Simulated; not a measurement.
# Zn₂H₄O₂ (charge +1): geometry relaxation

System: Zn₂H₄O₂, charge +1, multiplicity 2.
Method: UKS PBE-D4/def2-SVP.

The geometry comes from this level: GFN2-xTB. Figures and captions count atoms from 1; the log counts them from 0 in places.

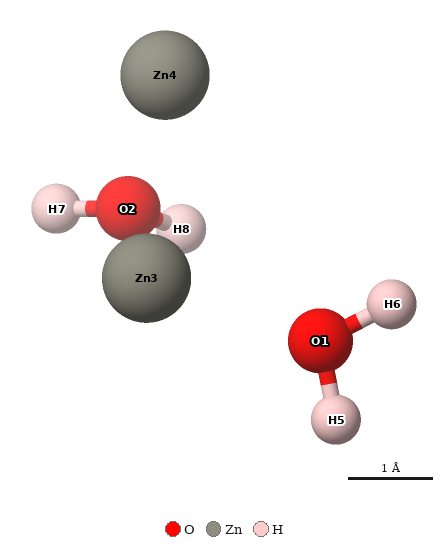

Figure 1. The input geometry (ball-and-stick view, seen at a tilt; atoms are numbered from 1 in the order of the input). Sticks mark near contacts.

Summary:

| quantity | value |
| --- | --- |
| outcome | converged |
| total energy | −100956.5899 eV |
| mean-field energy | −100956.4793 eV |
| ⟨S²⟩ | 0.752 |
| SCF solution under orbital rotations | stable |
| largest force (length of the vector) at the end | 0.006 eV/Å |
| hardware | 4 threads of Arm Neoverse V1, 24 GiB of memory available, shared host |
| wall time | 26 s (CPU time 98 s) |
| peak memory | 0.21 GiB |

Input:
```yaml
crystal:
  periodic: [false, false, false]
  atoms:
    - { symbol: O, position_ang: [-2.16138, 0.65573, -1.03666] }
    - { symbol: O, position_ang: [1.17234, 0.74187, -1.34119] }
    - { symbol: Zn, position_ang: [-0.5285, 0.84494, 0.57177] }
    - { symbol: Zn, position_ang: [0.80845, -1.23757, 0.10423] }
    - { symbol: H, position_ang: [-2.7706, 1.389, -1.1938] }
    - { symbol: H, position_ang: [-2.59786, -0.1327, -1.3812] }
    - { symbol: H, position_ang: [2.00383, 1.23358, -1.28246] }
    - { symbol: H, position_ang: [0.89738, 0.80458, -2.26664] }
magnetization:
  spin_polarized: true
  initial_magnetization: 1
total_charge: 1
basis:
  gaussian: { orbitals: def2-SVP }
hamiltonian:
  xc: pbe
  dispersion: d4
relax:
  f_tol: 0.03
  max_steps: 200
```

Run as:
```bash
dft run input.yaml --threads 4 --pin off --max-ram 10240MiB --backend cpu --events-out ev --progress --plain --runs-dir out
```

Log:
```
The last accepted step is kept in [file] (removed where the run ends without a failure and the disk answers)
Engine: dft, aarch64-unknown-linux-gnu
Functional definition: PBE
  parameter kappa = 0.804
  parameter beta = 0.06672455060314922
  exchange = pbe_x(kappa = kappa, mu = beta*pi^2/3)
  correlation = pbe_c(beta = beta)
1234 factors; their error is unknown
mean field evaluation 1: about -100930.6915 eV, gradient 8.5e1 eV
mean field evaluation 2: about -100677.2079 eV, gradient 2.0e2 eV
mean field evaluation 4: about -100953.0081 eV, gradient 2.3e1 eV
mean field evaluation 8: about -100956.0621 eV, gradient 5.2e-1 eV
mean field evaluation 16: about -100956.0057 eV, gradient 5.7e-4 eV
mean field -100956.00569417 eV, -3710.0647788222 hartree, gradient 3.8e-5 eV, S^2 0.755587; 0 other end points of the search recorded, 0 dependent functions left out
the calculation of the forces begins
reference -100956.00574838 eV, -3710.0647808145 hartree; 40, 39 occupied and 70, 71 virtual orbitals, 1234 factors
relax step   1: F+E_penalty+E_count = -100956.12316229 eV  Δ(F+E_penalty+E_count) = +0.000e0 eV  max|allowed force component| = 9.607e-1 eV/Å  Δτ_max = 0.0000 Å  (31 SCF iters, accepted)
these checks for a lower state are left out or cut short: starts, cluster_reference, orbital_swaps, neighbouring_geometries, increment
1234 factors; their error is unknown
mean field -100956.04900364 eV, -3710.0663704160 hartree, gradient 9.1e-6 eV, S^2 0.755300; 0 other end points of the search recorded, 0 dependent functions left out
[... from here on the field's lines of each further geometry are left out, up to the last ...]
relax step   2: F+E_penalty+E_count = -100956.16665937 eV  Δ(F+E_penalty+E_count) = -4.350e-2 eV  max|allowed force component| = 1.370e0 eV/Å  Δτ_max = 0.1940 Å  (37 SCF iters, accepted)
relax step   3: F+E_penalty+E_count = -100956.25091331 eV  Δ(F+E_penalty+E_count) = -8.425e-2 eV  max|allowed force component| = 4.139e-1 eV/Å  Δτ_max = 0.1368 Å  (32 SCF iters, accepted)
relax step   4: F+E_penalty+E_count = -100956.32754132 eV  Δ(F+E_penalty+E_count) = -7.663e-2 eV  max|allowed force component| = 3.147e-1 eV/Å  Δτ_max = 0.1984 Å  (31 SCF iters, accepted)
relax step   5: F+E_penalty+E_count = -100956.38796759 eV  Δ(F+E_penalty+E_count) = -6.043e-2 eV  max|allowed force component| = 2.589e-1 eV/Å  Δτ_max = 0.1955 Å  (30 SCF iters, accepted)
relax step   6: F+E_penalty+E_count = -100956.44070401 eV  Δ(F+E_penalty+E_count) = -5.274e-2 eV  max|allowed force component| = 1.692e-1 eV/Å  Δτ_max = 0.1904 Å  (29 SCF iters, accepted)
relax step   7: F+E_penalty+E_count = -100956.48722140 eV  Δ(F+E_penalty+E_count) = -4.652e-2 eV  max|allowed force component| = 1.343e-1 eV/Å  Δτ_max = 0.1952 Å  (31 SCF iters, accepted)
relax step   8: F+E_penalty+E_count = -100956.53324220 eV  Δ(F+E_penalty+E_count) = -4.602e-2 eV  max|allowed force component| = 1.674e-1 eV/Å  Δτ_max = 0.1813 Å  (31 SCF iters, accepted)
relax step   9: F+E_penalty+E_count = -100956.57224407 eV  Δ(F+E_penalty+E_count) = -3.900e-2 eV  max|allowed force component| = 8.789e-2 eV/Å  Δτ_max = 0.1988 Å  (32 SCF iters, accepted)
relax step  10: F+E_penalty+E_count = -100956.58571079 eV  Δ(F+E_penalty+E_count) = -1.347e-2 eV  max|allowed force component| = 1.388e-1 eV/Å  Δτ_max = 0.2000 Å  (30 SCF iters, accepted)
relax step  11: F+E_penalty+E_count = -100956.58743604 eV  Δ(F+E_penalty+E_count) = -1.725e-3 eV  max|allowed force component| = 2.216e-1 eV/Å  Δτ_max = 0.1291 Å  (30 SCF iters, accepted)
relax step  12: F+E_penalty+E_count = -100956.58917147 eV  Δ(F+E_penalty+E_count) = -1.735e-3 eV  max|allowed force component| = 1.248e-1 eV/Å  Δτ_max = 0.0566 Å  (30 SCF iters, accepted)
the calculation of the forces begins
reference -100956.47931207 eV, -3710.0821839593 hartree; 40, 39 occupied and 70, 71 virtual orbitals, 1234 factors
relax step  13: F+E_penalty+E_count = -100956.58981565 eV  Δ(F+E_penalty+E_count) = -6.442e-4 eV  max|allowed force component| = 5.178e-3 eV/Å  Δτ_max = 0.0240 Å  (28 SCF iters, accepted)
```

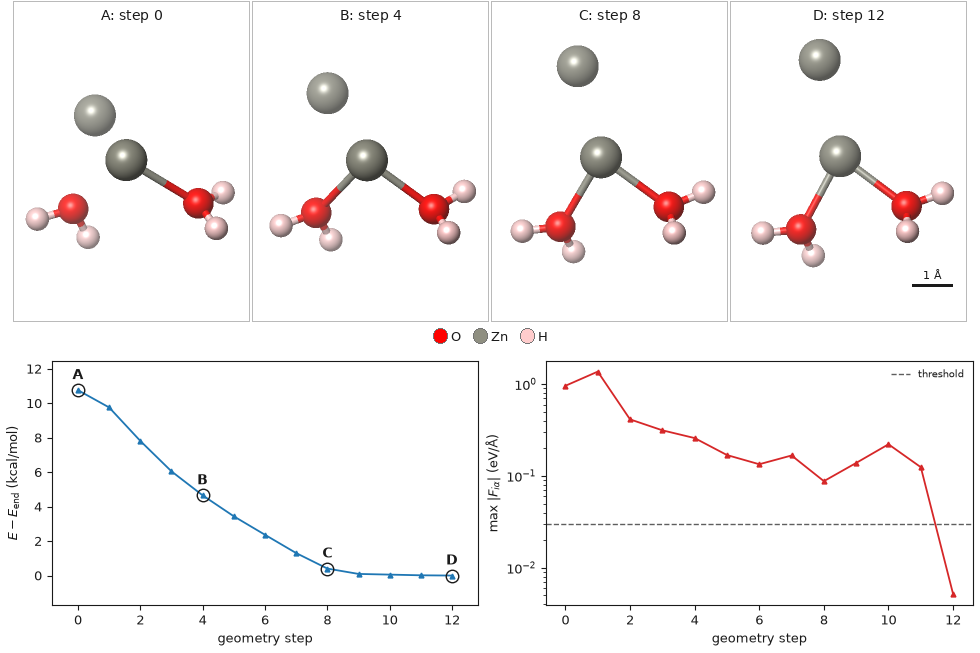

Figure 2. Frames of the relaxation (ball-and-stick view, seen at a tilt) above the curves, on which the letters mark them (the first geometry is step 0 here and step 1 in the log).

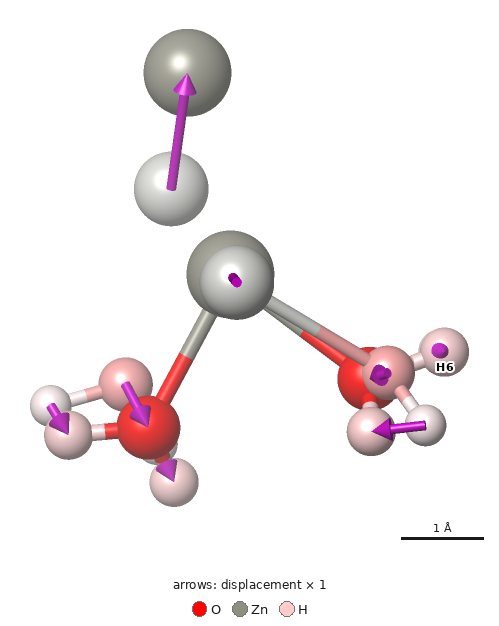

Figure 3. Start (faint) and end (solid) with the displacements as pink arrows, at true length (ball-and-stick view, seen at a tilt). The two geometries are laid on each other by the best rigid fit. Over 12 geometry steps the energy falls by 10.8 kcal/mol. The largest force component goes from 0.96 to 0.0052 eV/Å. The largest move after the best rigid fit is that of Zn4, 1.55 Å. By element the largest moves are Zn 1.55 Å, O 0.69 Å, H 0.67 Å. Among the contacts that change: O2–Zn3 2.562 → 2.130 Å, O1–Zn3 2.300 → 2.136 Å, O1–H6 0.965 → 0.979 Å, O1–H5 0.966 → 0.980 Å. Among the angles that change: Zn3–O1–H6 129.7° → 122.4°. (Atoms are counted from 1 in the order of the input.)

```
1234 factors; their error is unknown
mean field -100956.47925427 eV, -3710.0821818351 hartree, gradient 8.6e-5 eV, S^2 0.752122; 1 other end points of the search recorded, 0 dependent functions left out
the calculation of the forces begins
reference -100956.47931207 eV, -3710.0821839593 hartree; 40, 39 occupied and 70, 71 virtual orbitals, 1234 factors
Total energy: -100956.58987345 eV, -3710.0862470149 hartree
Atom 0 at    -1.887290     0.556579    -1.206586 Å, force    -0.004988    -0.002306     0.001068 eV/Å
Atom 1 at     0.778588     1.310642    -1.537206 Å, force     0.003977     0.000786     0.002055 eV/Å
Atom 2 at    -0.109022    -0.125198    -0.238589 Å, force     0.002856    -0.002396    -0.002085 eV/Å
Atom 3 at     0.607123    -1.894384     1.423452 Å, force    -0.000688     0.001487     0.000593 eV/Å
Atom 4 at    -2.126512     1.505587    -1.153386 Å, force    -0.000300    -0.001533    -0.000544 eV/Å
Atom 5 at    -2.733896     0.066687    -1.155288 Å, force     0.003753     0.004296    -0.000293 eV/Å
Atom 6 at     1.710235     1.602477    -1.461275 Å, force    -0.005178    -0.001635    -0.001118 eV/Å
Atom 7 at     0.584433     1.277041    -2.497070 Å, force     0.000567     0.001303     0.000323 eV/Å
Dipole moment:    -0.329694     0.761356    -0.783990 e Å
```

Trajectory as extended XYZ (Å, eV, eV/Å), 13 frames, from step=1 to step=13:
```
8
Properties=species:S:1:pos:R:3:forces:R:3 step=1 energy=-100956.12316
O    -2.1614    0.6557   -1.0367    0.9607   0.2819   0.4577
O     1.1723    0.7419   -1.3412   -0.3494  -0.2544   0.5024
Zn   -0.5285    0.8449    0.5718   -0.2133  -0.2762  -0.2734
Zn    0.8085   -1.2376    0.1042   -0.0319  -0.0169   0.1855
H    -2.7706    1.3890   -1.1938   -0.4183   0.3791  -0.1104
H    -2.5979   -0.1327   -1.3812   -0.3249  -0.5119  -0.1369
H     2.0038    1.2336   -1.2825    0.5332   0.3276  -0.0266
H     0.8974    0.8046   -2.2666   -0.1560   0.0709  -0.5982
8
Properties=species:S:1:pos:R:3:forces:R:3 step=2 energy=-100956.16666
O    -2.1166    0.6810   -1.1434   -0.8353  -1.3702   0.0290
O     1.2027    0.7478   -1.3452   -0.1012   0.0305   0.1664
Zn   -0.5732    0.7519    0.4979   -0.1238  -0.1462  -0.2746
Zn    0.8444   -1.2787    0.1561    0.0063  -0.0537   0.1285
H    -2.7522    1.4218   -1.2150   -0.0280   0.1034  -0.0182
H    -2.7135   -0.1445   -1.2258    1.0308   1.3579   0.1702
H     2.0166    1.2863   -1.2757    0.0599   0.0524  -0.0587
H     0.9154    0.8337   -2.2749   -0.0087   0.0259  -0.1425
8
Properties=species:S:1:pos:R:3:forces:R:3 step=3 energy=-100956.25091
O    -2.0940    0.6921   -1.1393   -0.4020  -0.3811  -0.0042
O     1.1563    0.7888   -1.3406   -0.0900   0.0657  -0.0768
Zn   -0.5921    0.6470    0.4625    0.0109  -0.0523  -0.2343
Zn    0.9088   -1.3380    0.2613    0.0232  -0.0666   0.1058
H    -2.6982    1.4604   -1.2326    0.0947   0.0154   0.0176
H    -2.6973   -0.0902   -1.2412    0.3878   0.4139   0.0775
H     1.9679    1.3400   -1.3146   -0.0926  -0.0277  -0.0364
H     0.8723    0.7994   -2.2814    0.0681   0.0326   0.1508
8
Properties=species:S:1:pos:R:3:forces:R:3 step=4 energy=-100956.32754
O    -2.0683    0.7065   -1.1718   -0.0442   0.3147  -0.0499
O     1.0798    0.8260   -1.3279   -0.0272   0.1288  -0.3066
Zn   -0.5355    0.5619    0.3115    0.1665  -0.0368  -0.0393
Zn    0.9822   -1.4434    0.4125   -0.0206  -0.0912   0.1368
H    -2.6452    1.5017   -1.2350    0.1649  -0.0708   0.0296
H    -2.6915   -0.0418   -1.2261   -0.1514  -0.2321  -0.0287
H     1.8866    1.3857   -1.3135   -0.1104  -0.0297   0.0655
H     0.8155    0.8030   -2.2756    0.0224   0.0173   0.1925
8
Properties=species:S:1:pos:R:3:forces:R:3 step=5 energy=-100956.38797
O    -2.0592    0.7070   -1.1975    0.0577   0.2286   0.0269
O     1.0382    0.8705   -1.3546    0.0293   0.1376  -0.2589
Zn   -0.4515    0.5123    0.2443    0.0645  -0.0661  -0.0811
Zn    0.9806   -1.5629    0.5672   -0.0573  -0.0395   0.1208
H    -2.6140    1.5193   -1.2290    0.1472  -0.1084   0.0281
H    -2.7027   -0.0271   -1.2298   -0.1188  -0.1345  -0.0186
H     1.8449    1.4276   -1.3234   -0.0754  -0.0266   0.0912
H     0.7875    0.8527   -2.3032   -0.0472   0.0088   0.0916
8
Properties=species:S:1:pos:R:3:forces:R:3 step=6 energy=-100956.44070
O    -2.0222    0.6892   -1.2008   -0.1570  -0.0089  -0.0649
O     0.9936    0.9196   -1.4031    0.1018   0.1645  -0.1499
Zn   -0.4050    0.4632    0.1635    0.1627  -0.1692   0.0975
Zn    0.9277   -1.6591    0.7228   -0.0920   0.0303   0.0907
H    -2.5466    1.5199   -1.2080    0.0749  -0.0424   0.0104
H    -2.6945   -0.0268   -1.2204    0.0447   0.0559  -0.0117
H     1.8141    1.4506   -1.3277   -0.0665  -0.0450   0.0540
H     0.7566    0.9427   -2.3521   -0.0685   0.0148  -0.0260
8
Properties=species:S:1:pos:R:3:forces:R:3 step=7 energy=-100956.48722
O    -2.0128    0.6706   -1.2142    0.0391   0.0324   0.0550
O     0.9661    0.9854   -1.4541    0.0501   0.1127   0.0068
Zn   -0.3407    0.3820    0.1467    0.0770  -0.1343  -0.1177
Zn    0.8874   -1.7531    0.8890   -0.0959   0.0751   0.0481
H    -2.4998    1.5237   -1.2036    0.0648  -0.0832   0.0089
H    -2.7127   -0.0163   -1.2303    0.0109   0.0345  -0.0053
H     1.8148    1.4675   -1.3595   -0.1181  -0.0681  -0.0289
H     0.7213    1.0397   -2.4000   -0.0279   0.0309   0.0330
8
Properties=species:S:1:pos:R:3:forces:R:3 step=8 energy=-100956.53324
O    -1.9494    0.6344   -1.2251   -0.0119   0.0291   0.0740
O     0.8710    1.1212   -1.4760    0.1674   0.1363  -0.0393
Zn   -0.2788    0.2820    0.1118    0.0479  -0.1035  -0.1280
Zn    0.8091   -1.8415    1.0265   -0.0693   0.0643   0.0288
H    -2.3700    1.5222   -1.2189    0.0605  -0.0789  -0.0043
H    -2.6995    0.0031   -1.2068    0.0132   0.0277  -0.0103
H     1.7740    1.4981   -1.4043   -0.1490  -0.0708  -0.0063
H     0.6673    1.0800   -2.4333   -0.0587  -0.0042   0.0854
8
Properties=species:S:1:pos:R:3:forces:R:3 step=9 energy=-100956.57224
O    -1.9255    0.5870   -1.2083   -0.0217   0.0737   0.0119
O     0.8344    1.2424   -1.5024    0.0409   0.0528  -0.0535
Zn   -0.1995    0.1533   -0.0011    0.0336  -0.0879  -0.0232
Zn    0.7095   -1.9061    1.1860   -0.0395   0.0497   0.0003
H    -2.2662    1.5079   -1.2236    0.0394  -0.0722  -0.0027
H    -2.7248    0.0205   -1.1711    0.0303   0.0075   0.0071
H     1.7664    1.5399   -1.4487   -0.0719  -0.0248   0.0036
H     0.6292    1.1545   -2.4568   -0.0112   0.0012   0.0564
8
Properties=species:S:1:pos:R:3:forces:R:3 step=10 energy=-100956.58571
O    -1.8944    0.5793   -1.2120    0.0153  -0.1388   0.0195
O     0.7868    1.3109   -1.5279   -0.0301  -0.0386   0.0984
Zn   -0.1413    0.0039   -0.1207    0.0009   0.0270  -0.0515
Zn    0.6457   -1.9157    1.3204   -0.0038  -0.0054   0.0139
H    -2.1936    1.5100   -1.1825   -0.0164   0.0988   0.0013
H    -2.7113    0.0403   -1.1635    0.0058   0.0227  -0.0082
H     1.7278    1.5677   -1.4565    0.0337   0.0273  -0.0290
H     0.6039    1.2030   -2.4832   -0.0053   0.0071  -0.0444
8
Properties=species:S:1:pos:R:3:forces:R:3 step=11 energy=-100956.58744
O    -1.9068    0.5502   -1.2144    0.0021   0.2216  -0.0013
O     0.8033    1.2970   -1.5207    0.0027   0.0372  -0.1278
Zn   -0.1315   -0.0867   -0.2121    0.0141  -0.0415   0.0322
Zn    0.6371   -1.8867    1.3912   -0.0052   0.0002   0.0033
H    -2.1531    1.5017   -1.1773    0.0436  -0.1392  -0.0081
H    -2.7529    0.0629   -1.1479   -0.0276  -0.0551   0.0037
H     1.7420    1.5718   -1.4676   -0.0188  -0.0151   0.0482
H     0.5855    1.2893   -2.4772   -0.0110  -0.0081   0.0498
8
Properties=species:S:1:pos:R:3:forces:R:3 step=12 energy=-100956.58917
O    -1.8852    0.5621   -1.2080   -0.0719   0.0345   0.0126
O     0.7773    1.3078   -1.5382    0.0538   0.0208  -0.1152
Zn   -0.1109   -0.1096   -0.2205    0.0005   0.0001  -0.0059
Zn    0.6101   -1.9047    1.4138   -0.0026   0.0053  -0.0021
H    -2.1352    1.5095   -1.1484    0.0294  -0.0632  -0.0079
H    -2.7291    0.0652   -1.1620    0.0434   0.0206  -0.0018
H     1.7057    1.6147   -1.4612   -0.0709  -0.0284  -0.0045
H     0.5910    1.2543   -2.5014    0.0184   0.0103   0.1248
8
Properties=species:S:1:pos:R:3:forces:R:3 step=13 energy=-100956.58982
O    -1.8873    0.5566   -1.2066   -0.0050  -0.0023   0.0011
O     0.7786    1.3106   -1.5372    0.0040   0.0008   0.0021
Zn   -0.1090   -0.1252   -0.2386    0.0029  -0.0024  -0.0021
Zn    0.6071   -1.8944    1.4235   -0.0007   0.0015   0.0006
H    -2.1265    1.5056   -1.1534   -0.0003  -0.0015  -0.0005
H    -2.7339    0.0667   -1.1553    0.0038   0.0043  -0.0003
H     1.7102    1.6025   -1.4613   -0.0052  -0.0016  -0.0011
H     0.5844    1.2770   -2.4971    0.0006   0.0013   0.0003
```
